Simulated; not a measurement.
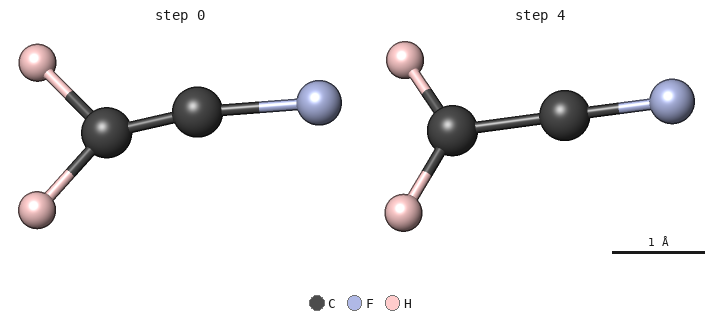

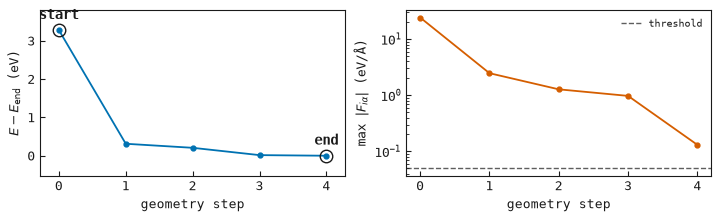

First and last geometry of a relaxation of C2H2F (charge +1), with the history of the run. A ball-and-stick model, seen at a tilt.

All numbers below come from RKS B3LYP-D4/cc-pVDZ.

The input:
```yaml
crystal:
  periodic: [false, false, false]
  atoms:
    - {symbol: C, position_ang: [-0.190709, 0.204174, -0.269543]}
    - {symbol: C, position_ang: [0.366039, -0.355949, 0.445157]}
    - {symbol: F, position_ang: [0.839107, -1.074885, 1.488213]}
    - {symbol: H, position_ang: [-0.513986, -0.198918, -1.416149]}
    - {symbol: H, position_ang: [-0.507543, 1.335910, -0.353934]}
basis:
  gaussian: {orbitals: cc-pVDZ}
total_charge: 1
hamiltonian: {xc: {name: B3LYP}, dispersion: d4}
relax: {f_tol: 0.05, max_steps: 5, max_displacement: 0.2}
```

Command:
```bash
dft run in.yaml --threads 2 --pin off --events-out ev --progress --plain --max-ram 3481MiB
```

Did the run converge, and what did it change?

Answer. The relaxation stopped without meeting its thresholds, so the last structure isn't shown to be converged. It used up its limit of 5 steps. The largest move after the best rigid fit is that of C1, 0.16 Å. By element the largest moves are C 0.16 Å, H 0.09 Å, F 0.08 Å. Some distances before and after: C1–C2 1.065 → 1.273 Å, C1–H4 1.258 → 1.111 Å, C2–F3 1.352 → 1.217 Å, C1–H5 1.178 → 1.109 Å. Among the angles between lasting bonds that change: H4–C1–H5 100.0° → 120.9°, C2–C1–H5 133.9° → 120.4°, C1–C2–F3 168.5° → 179.8°. After 4 geometry steps the energy has fallen by 3.279 eV. Largest force component: 24 eV/Å at the start, 0.13 eV/Å at the end. Cost: 2.9 s on 2 threads of Arm Neoverse V1 (shared host).

```tsv
step	E − E(0), eV	largest force component, eV/Å
0	0.0000	24.1765
1	-2.9668	2.4673
2	-3.0723	1.2733
3	-3.2632	0.9730
4	-3.2792	0.1308
```
